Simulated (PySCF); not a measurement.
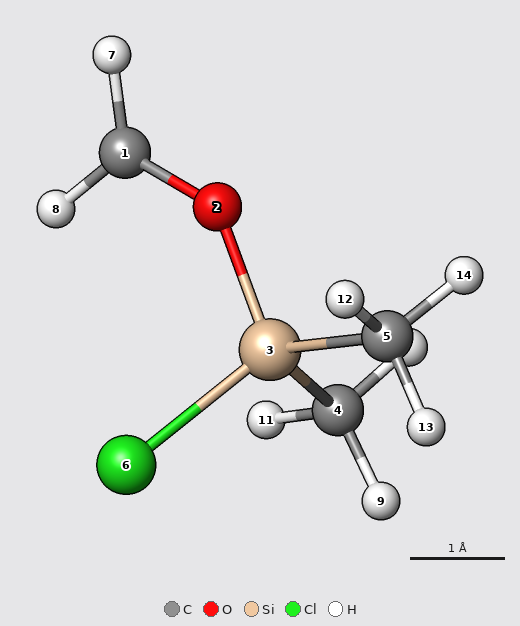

The starting structure (ball-and-stick view, seen at a tilt; atoms are numbered from 1 in the order of the input). Bond lengths as drawn: Cl–Si 2.04 Å, C–H 1.07 to 1.09 Å, C–O 1.34 Å, C–Si 1.89 to 1.91 Å and O–Si 1.64 Å.

Run report: C$_{3}$H$_{8}$ClOSi, geometry relaxation

C$_{3}$H$_{8}$ClOSi, multiplicity 2, SMILES [CH2]O[Si](C)(C)Cl, computed with PBE0-D3(BJ)/def2-SVP geometry optimisation, gas phase (PySCF 2.14.0).

The input:
```
{"job": {"xc": "PBE0", "basis": "def2-SVP", "d3": "d3bj", "grid": 1, "kind": "geom"}, "charge": 0, "multiplicity": 2}
C      2.314996    -0.033090     0.273964
O      1.086219    -0.563106     0.196401
Si    -0.433640     0.043795     0.215348
C     -0.786950     1.142686    -1.300255
C     -1.505602    -1.512997     0.315080
Cl    -0.666587     1.207206     1.874444
H      3.126657    -0.732870     0.283194
H      2.440644     0.994084     0.557081
H     -1.826027     1.455772    -1.329625
H     -0.575133     0.615804    -2.226146
H     -0.176586     2.042671    -1.287875
H     -1.251116    -2.119200     1.179422
H     -2.555231    -1.250145     0.394560
H     -1.385505    -2.131256    -0.568208
```

The first line tells a small driver script what to run in PySCF; the rest is the geometry in Å.

Machine: 1 CPU thread, shared host.

Launch command:
```bash
OMP_NUM_THREADS=1 python <driver script> task.json out
```

Log:
```
step   0  E = -943.23421475  max force = 0.024399
step   1  E = -943.23896573  max force = 0.004600
step   2  E = -943.23938382  max force = 0.002233
step   3  E = -943.23949489  max force = 0.004749
step   4  E = -943.23951781  max force = 0.002511
step   5  E = -943.23966523  max force = 0.001131
step   6  E = -943.23976465  max force = 0.000795
step   7  E = -943.23979794  max force = 0.000905
step   8  E = -943.23979944  max force = 0.000663
step   9  E = -943.23981146  max force = 0.000191
optimisation converged
```

Trajectory as extended XYZ (Å, eV, eV/Å), 10 frames, from step=0 to step=9:
```
14
Properties=species:S:1:pos:R:3:forces:R:3 step=0 energy=-25666.71033
C     2.3150   -0.0331    0.2740   -0.3824  -0.0768  -0.2644
O     1.0862   -0.5631    0.1964    0.7808  -0.4044  -0.0081
Si   -0.4336    0.0438    0.2154   -1.2546  -0.4243  -1.2088
C    -0.7870    1.1427   -1.3003    0.2972  -0.5972   0.8377
C    -1.5056   -1.5130    0.3151    0.3490   0.9920   0.0287
Cl   -0.6666    1.2072    1.8744   -0.1009   0.3802   0.6156
H     3.1267   -0.7329    0.2832    0.5373  -0.4682   0.0054
H     2.4406    0.9941    0.5571    0.0376   0.7320   0.2421
H    -1.8260    1.4558   -1.3296   -0.5348   0.1105   0.0948
H    -0.5751    0.6158   -2.2262    0.1337  -0.3565  -0.3980
H    -0.1766    2.0427   -1.2879    0.3062   0.3604   0.0978
H    -1.2511   -2.1192    1.1794    0.2260  -0.1763   0.4355
H    -2.5552   -1.2502    0.3946   -0.5587   0.1581   0.0381
H    -1.3855   -2.1313   -0.5682    0.1637  -0.2294  -0.5164
14
Properties=species:S:1:pos:R:3:forces:R:3 step=1 energy=-25666.83961
C     2.3035   -0.0121    0.2517    0.0204  -0.0181  -0.1068
O     1.1128   -0.6372    0.1768   -0.1836  -0.0961   0.1035
Si   -0.4429   -0.0197    0.1913    0.0604   0.2366   0.0741
C    -0.6831    1.1009   -1.2786   -0.1069   0.0000   0.0026
C    -1.6078   -1.4621    0.2938    0.1192  -0.0709  -0.0514
Cl   -0.6567    1.1392    1.9232    0.0219  -0.1159  -0.1877
H     3.1706   -0.6750    0.2758    0.0115   0.0663   0.0148
H     2.3576    1.0319    0.5752   -0.0505  -0.0368   0.0528
H    -1.7219    1.4653   -1.3244    0.0247  -0.0063   0.0108
H    -0.4665    0.5636   -2.2160    0.0054  -0.0249   0.0409
H    -0.0225    1.9801   -1.2288    0.0228  -0.0470   0.0475
H    -1.3720   -2.0798    1.1741    0.0117   0.0271  -0.0168
H    -2.6565   -1.1391    0.3729    0.0378   0.0815  -0.0016
H    -1.5082   -2.0932   -0.6040    0.0052   0.0048   0.0174
14
Properties=species:S:1:pos:R:3:forces:R:3 step=2 energy=-25666.85098
C     2.2716    0.0025    0.2519    0.0247  -0.0330  -0.0333
O     1.1007   -0.6667    0.2129   -0.0730   0.0679   0.0209
Si   -0.4491   -0.0285    0.2025    0.1148  -0.0042  -0.0064
C    -0.6765    1.1312   -1.2280    0.0129   0.0561  -0.1059
C    -1.5837   -1.4882    0.2117   -0.0978  -0.0663   0.0850
Cl   -0.6908    1.0787    1.9500   -0.0152  -0.0458  -0.0299
H     3.1593   -0.6344    0.2827   -0.0021   0.0850   0.0051
H     2.2916    1.0341    0.6232   -0.0141  -0.0743   0.0233
H    -1.7085    1.5159   -1.2622    0.0429  -0.0131   0.0127
H    -0.4675    0.6063   -2.1751   -0.0120   0.0281   0.0365
H     0.0068    1.9919   -1.1523   -0.0213  -0.0413   0.0011
H    -1.3600   -2.1275    1.0802   -0.0231   0.0094  -0.0361
H    -2.6358   -1.1683    0.2786    0.0467  -0.0174  -0.0049
H    -1.4561   -2.0896   -0.7031    0.0167   0.0490   0.0320
14
Properties=species:S:1:pos:R:3:forces:R:3 step=3 energy=-25666.85401
C     2.2543    0.0612    0.2735   -0.0150  -0.0203   0.0035
O     1.1009   -0.6410    0.2390    0.0726   0.0769  -0.0143
Si   -0.4471   -0.0062    0.1732    0.0054  -0.2442   0.0427
C    -0.6648    1.0295   -1.3487    0.0038   0.0953   0.0226
C    -1.5816   -1.4587    0.3221   -0.0612  -0.0194  -0.1079
Cl   -0.7041    1.1939    1.8449    0.0039   0.1432   0.0781
H     3.1605   -0.5477    0.2959    0.0192   0.0267  -0.0114
H     2.2444    1.0707    0.7012   -0.0019  -0.0324   0.0093
H    -1.6922    1.4195   -1.4091    0.0128   0.0134  -0.0204
H    -0.4541    0.4394   -2.2542   -0.0032  -0.0067   0.0190
H     0.0281    1.8846   -1.3210   -0.0180  -0.0003  -0.0415
H    -1.3373   -2.0505    1.2163    0.0060   0.0238   0.0033
H    -2.6284   -1.1262    0.3945    0.0077  -0.0316  -0.0033
H    -1.4767   -2.1049   -0.5637   -0.0320  -0.0243   0.0203
14
Properties=species:S:1:pos:R:3:forces:R:3 step=4 energy=-25666.85463
C     2.2208   -0.0048    0.3427   -0.0499   0.0673   0.0131
O     1.0707   -0.7088    0.2671    0.1291  -0.0820   0.0073
Si   -0.4627   -0.0460    0.1805    0.0131   0.0859  -0.1080
C    -0.5555    1.1164   -1.2684   -0.0967  -0.1056   0.0512
C    -1.6519   -1.4644    0.1731    0.0669   0.0502  -0.0071
Cl   -0.7550    1.0827    1.8985   -0.0226   0.0366   0.0951
H     3.1392   -0.5921    0.3453    0.0152  -0.0844  -0.0152
H     2.1955    0.9877    0.8034    0.0041   0.0319   0.0329
H    -1.5572    1.5633   -1.3401   -0.0318   0.0400  -0.0321
H    -0.3432    0.5719   -2.2003    0.0033  -0.0022  -0.0503
H     0.1788    1.9271   -1.1642    0.0320   0.0199   0.0164
H    -1.4612   -2.1092    1.0422   -0.0122  -0.0335   0.0315
H    -2.6885   -1.1040    0.2252   -0.0439   0.0059  -0.0032
H    -1.5289   -2.0640   -0.7403   -0.0065  -0.0299  -0.0316
14
Properties=species:S:1:pos:R:3:forces:R:3 step=5 energy=-25666.85864
C     2.2361   -0.0020    0.3544    0.0097   0.0092   0.0137
O     1.0828   -0.6983    0.2681   -0.0167  -0.0173  -0.0279
Si   -0.4547   -0.0391    0.1793   -0.0151   0.0581  -0.0284
C    -0.5810    1.1135   -1.2743   -0.0076  -0.0398   0.0201
C    -1.6396   -1.4623    0.1679    0.0447   0.0099   0.0421
Cl   -0.7464    1.0915    1.9038   -0.0049  -0.0237  -0.0118
H     3.1449   -0.6068    0.3561    0.0065  -0.0083  -0.0091
H     2.2188    0.9835    0.8319    0.0022   0.0097   0.0236
H    -1.5874    1.5528   -1.3403   -0.0102   0.0087   0.0005
H    -0.3733    0.5683   -2.2079    0.0006   0.0010  -0.0147
H     0.1470    1.9328   -1.1828    0.0108   0.0058   0.0016
H    -1.4503   -2.1107    1.0359   -0.0146  -0.0180   0.0071
H    -2.6785   -1.1058    0.2202   -0.0107   0.0083  -0.0051
H    -1.5169   -2.0612   -0.7471    0.0052  -0.0036  -0.0119
14
Properties=species:S:1:pos:R:3:forces:R:3 step=6 energy=-25666.86135
C     2.2416    0.0364    0.3864    0.0149   0.0409   0.0080
O     1.0972   -0.6666    0.2478   -0.0031   0.0112  -0.0143
Si   -0.4508   -0.0310    0.1611    0.0126  -0.0013   0.0273
C    -0.6159    1.0879   -1.3126    0.0113   0.0010  -0.0167
C    -1.6091   -1.4751    0.1923   -0.0185  -0.0008   0.0059
Cl   -0.7429    1.1261    1.8686   -0.0015  -0.0226  -0.0153
H     3.1589   -0.5563    0.3725   -0.0214  -0.0080  -0.0107
H     2.2049    0.9998    0.9076   -0.0057  -0.0206   0.0083
H    -1.6252    1.5231   -1.3690    0.0075  -0.0060   0.0069
H    -0.4223    0.5263   -2.2402   -0.0048   0.0052   0.0051
H     0.1110    1.9119   -1.2507   -0.0038  -0.0047  -0.0014
H    -1.4102   -2.1057    1.0716    0.0002   0.0094  -0.0050
H    -2.6534   -1.1310    0.2406    0.0084  -0.0086  -0.0061
H    -1.4836   -2.0897   -0.7127    0.0039   0.0050   0.0080
14
Properties=species:S:1:pos:R:3:forces:R:3 step=7 energy=-25666.86225
C     2.2374    0.0988    0.4347    0.0080  -0.0465   0.0107
O     1.1163   -0.6256    0.2265   -0.0259   0.0397   0.0062
Si   -0.4478   -0.0312    0.1416    0.0103  -0.0244   0.0164
C    -0.6436    1.0734   -1.3380    0.0189   0.0177  -0.0202
C    -1.5723   -1.5012    0.1806   -0.0346  -0.0077  -0.0077
Cl   -0.7651    1.1215    1.8460    0.0005  -0.0038   0.0032
H     3.1652   -0.4766    0.3937    0.0098   0.0346  -0.0098
H     2.1647    1.0037    1.0490    0.0001  -0.0093  -0.0078
H    -1.6512    1.5145   -1.3774    0.0081  -0.0109   0.0062
H    -0.4721    0.5025   -2.2643   -0.0046   0.0047   0.0050
H     0.0902    1.8928   -1.2986   -0.0083  -0.0002  -0.0020
H    -1.3746   -2.1166    1.0708    0.0054   0.0143  -0.0069
H    -2.6236   -1.1763    0.2094    0.0058  -0.0141  -0.0038
H    -1.4241   -2.1247   -0.7150    0.0068   0.0059   0.0106
14
Properties=species:S:1:pos:R:3:forces:R:3 step=8 energy=-25666.86229
C     2.2336    0.1102    0.4638   -0.0131   0.0341   0.0036
O     1.1200   -0.6153    0.2234    0.0178  -0.0071   0.0097
Si   -0.4491   -0.0365    0.1390   -0.0060  -0.0132   0.0020
C    -0.6500    1.0869   -1.3263    0.0225   0.0116  -0.0062
C    -1.5602   -1.5178    0.1481   -0.0137  -0.0033   0.0055
Cl   -0.7865    1.0860    1.8595    0.0039   0.0008  -0.0043
H     3.1743   -0.4396    0.3908   -0.0151  -0.0157  -0.0122
H     2.1482    0.9948    1.1046    0.0008  -0.0066  -0.0014
H    -1.6563    1.5315   -1.3535    0.0005  -0.0078   0.0054
H    -0.4876    0.5260   -2.2600   -0.0008   0.0022  -0.0003
H     0.0868    1.9032   -1.2828   -0.0051   0.0039   0.0002
H    -1.3706   -2.1348    1.0388    0.0015   0.0030  -0.0022
H    -2.6151   -1.2049    0.1607   -0.0023  -0.0066  -0.0031
H    -1.3896   -2.1354   -0.7473    0.0092   0.0048   0.0033
14
Properties=species:S:1:pos:R:3:forces:R:3 step=9 energy=-25666.86262
C     2.2291    0.1144    0.4592   -0.0065   0.0067  -0.0039
O     1.1167   -0.6156    0.2276    0.0060  -0.0072   0.0064
Si   -0.4528   -0.0383    0.1410    0.0098  -0.0036   0.0028
C    -0.6462    1.0912   -1.3212   -0.0026   0.0000   0.0007
C    -1.5597   -1.5229    0.1455   -0.0088   0.0068  -0.0037
Cl   -0.7943    1.0804    1.8632    0.0009   0.0013  -0.0033
H     3.1696   -0.4339    0.3751   -0.0027  -0.0024  -0.0054
H     2.1466    0.9956    1.1047    0.0006   0.0013   0.0036
H    -1.6531    1.5341   -1.3496   -0.0010  -0.0022  -0.0003
H    -0.4800    0.5350   -2.2570    0.0018   0.0008  -0.0004
H     0.0889    1.9086   -1.2707   -0.0017   0.0007   0.0038
H    -1.3712   -2.1381    1.0375    0.0015   0.0013   0.0011
H    -2.6165   -1.2164    0.1516   -0.0024  -0.0041  -0.0028
H    -1.3795   -2.1399   -0.7484    0.0051   0.0005   0.0014
```

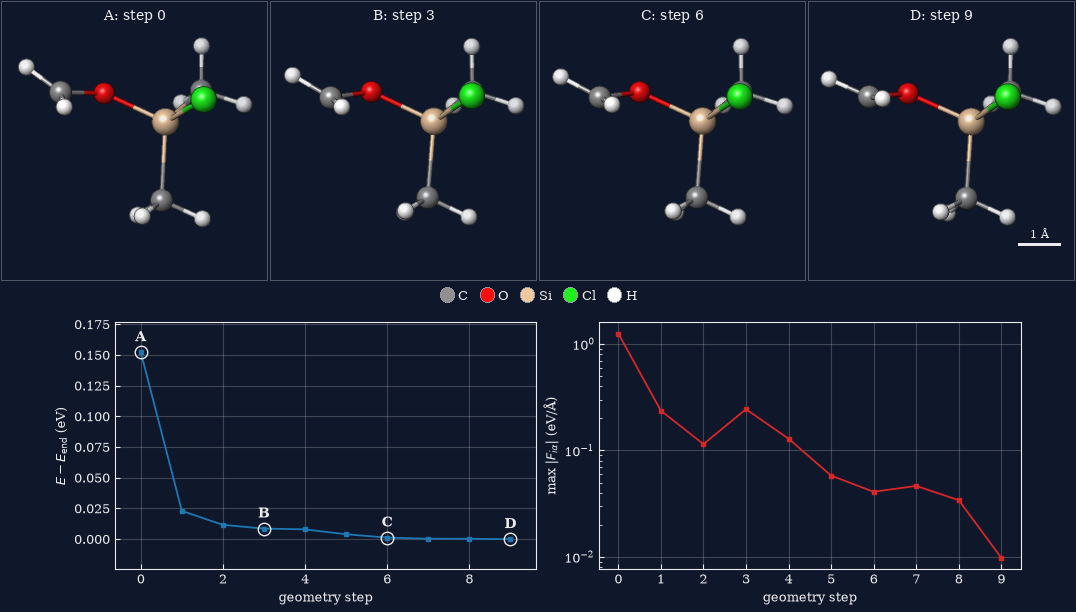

Frames of the relaxation (ball-and-stick view, seen at a tilt) above the curves, on which the letters mark them (steps are counted from 0).

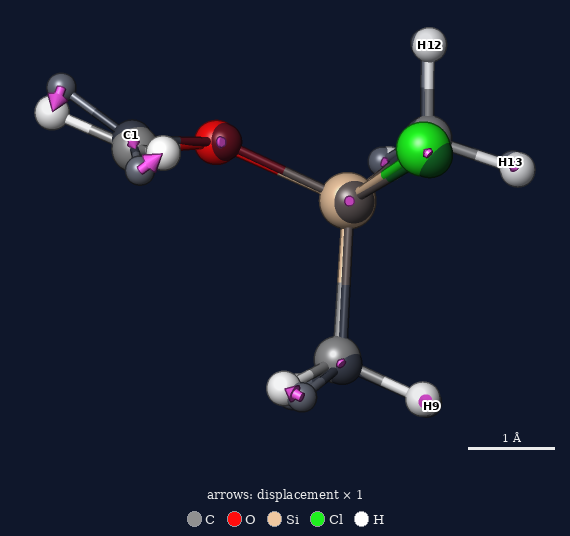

Start (faint) and end (solid) with the displacements as pink arrows, at true length (ball-and-stick view, seen at a tilt). The two geometries are laid on each other by the best rigid fit. Over 9 geometry steps the energy falls by 0.152 eV. The largest force component goes from 1.3 to 0.0098 eV/Å. The atom that moves furthest after the best rigid fit is H8 (0.35 Å). Largest moves by element: H 0.35 Å, C 0.13 Å, O 0.11 Å, Cl 0.10 Å, Si 0.09 Å. Among the contacts that change: Si3–C4 1.905 → 1.858 Å, Si3–Cl6 2.040 → 2.082 Å, Si3–C5 1.893 → 1.852 Å, O2–Si3 1.637 → 1.675 Å. Among the angles that change: C1–O2–Si3 134.7° → 126.5°, O2–Si3–C5 102.8° → 106.5°. (Atoms are counted from 1 in the order of the input.)

Results in brief:

- outcome: converged
- total energy: −943.239811 hartree
- ⟨S²⟩: 0.754
- dipole moment: 1.67 D
- point group: C1
- wall time: 2 min
- peak memory: 0.53 GiB

Hardware used: one thread of Arm Neoverse V2. The machine was shared with other jobs.
